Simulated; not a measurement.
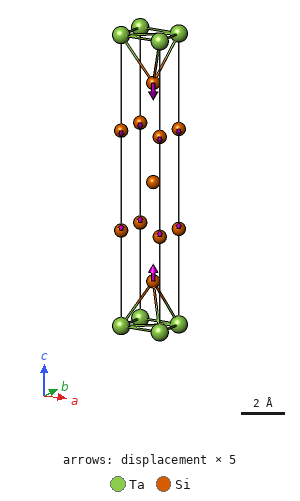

This is a relaxation of a crystal of TaSi5 (a generated structure, set up in P-6m2) (coarse preliminary run). The starting structure is drawn; purple arrows show the displacements (the part carried along by the change of the cell is left out), 5 times their true length.

Style: ball-and-stick. Shown: the cell of the calculation, slightly off an axis.

All numbers below come from DFT PBE, scalar-relativistic, plane waves, PAW.

The input:
```yaml
crystal:
  lattice:
    - [2.7807639748, 0.0, 0.0]
    - [-1.3903819874, 2.4082122441, 0.0]
    - [0.0, 0.0, 13.9099991222]
  atoms:
    - { symbol: Ta, position: [0.0, 0.0, 0.0] }
    - { symbol: Si, position: [0.6666666667, 0.3333333333, 0.8408732335] }
    - { symbol: Si, position: [0.0, 0.0, 0.671627947] }
    - { symbol: Si, position: [0.6666666667, 0.3333333333, 0.5] }
    - { symbol: Si, position: [0.0, 0.0, 0.328372053] }
    - { symbol: Si, position: [0.6666666667, 0.3333333333, 0.1591267665] }
basis:
  ecutwfc: 420
kpoints:
  mp_grid: { grid: [6, 6, 2] }
hamiltonian:
  xc: pbe
scf:
  occupations: { method: gaussian, width: 0.1 }
  lower_state_search: "off"
output:
  forces: true
  stress: true
  eigenvalues: true
relax:
  adjacent_minimum: "off"
  f_tol: 0.04
  max_steps: 70
  cell: { stress_tol: 0.4 }
```

Run as
```bash
dft run input.yaml --threads 1 --pin off --max-ram 2560MiB --backend cpu --events-out ev --progress --plain --runs-dir out
```

Q: Which element moves most?

A: Silicon: up to 0.17 Å, against 0.00 Å for tantalum.

Q: What happened in the run?

A: The largest moves relative to the cell, 0.17 Å, are those of Si2 and Si6. Si6 goes along +c. Ta stays in place. Cell: a = b 2.781 → 2.941 Å (+5.8 %), c 13.910 → 12.283 Å (−11.7 %). Volume −1.2 %. Some distances before and after: Si2–Si3 2.850 → 2.604 Å, Ta1–Ta1 2.781 → 2.941 Å, Ta1–Si2 2.734 → 2.720 Å. Bond angles that change, for instance: Ta1–Si6–Ta1 61.1° → 65.5°. The space group stays P-6m2 (No. 187). The energy falls by 0.667 eV per cell of the calculation in 6 accepted moves (8 points after the start). Largest force component: 0.27 eV/Å at the start, 0.0062 eV/Å at the end. The pressure goes from 0.35 to −0.03 GPa. The line search rejected the trial step at point 4 of the run, counted from 0. The SCF was repeated once at an unchanged geometry on a basis and grid sized afresh for the cell, which shifted the energy by 2.5 meV per cell of the calculation at most.

Limits of the set-up: the k-point mesh may be coarse for a cell with partly filled bands.

Cost: the PBE cell relaxation behind this (6 atoms in its input) needed 29 s of wall time on one thread of Arm Neoverse V1, with a peak memory of 0.32 GiB. The host was shared, so the time is rough. The program was a development build.
